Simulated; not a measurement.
# 80SiO₂–20Na₂O (mol %) glass: distribution of bond angles

An 80SiO₂–20Na₂O (mol %) glass at 2.38 g/cm³. 90 atoms were melted at 4500 K with the pair potential of Pedone and co-workers (2006) and cooled to 300 K at 10 K/ps. After that the atoms were relaxed with PBE in the fixed cell. The density is an input, not a result.

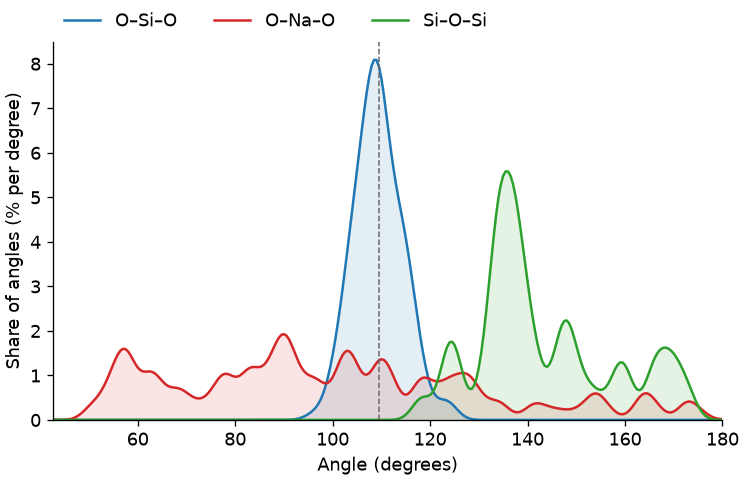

The O–Si–O angles average 109.4° with a standard deviation of 4.9°; every Si atom has four neighbours, and a regular tetrahedron has 109.5° (dashed). The O–Na–O angles average 100.4° with a standard deviation of 31.4°; 4 of the 12 Na atoms have seven neighbours, 3 four, 3 six and 2 five, counted to 3.2 Å. The Si–O–Si angles average 143.1° with a standard deviation of 14.0°. The curves are smoothed by 2°.

Values given without a source come from calculations.

Run time: 3.2 min on 4 threads of Arm Neoverse V1, shared host (relaxation of atoms, PBE, Na2Si4O9, 90 atoms, k-mesh 1×1×1, cutoff 420 eV).
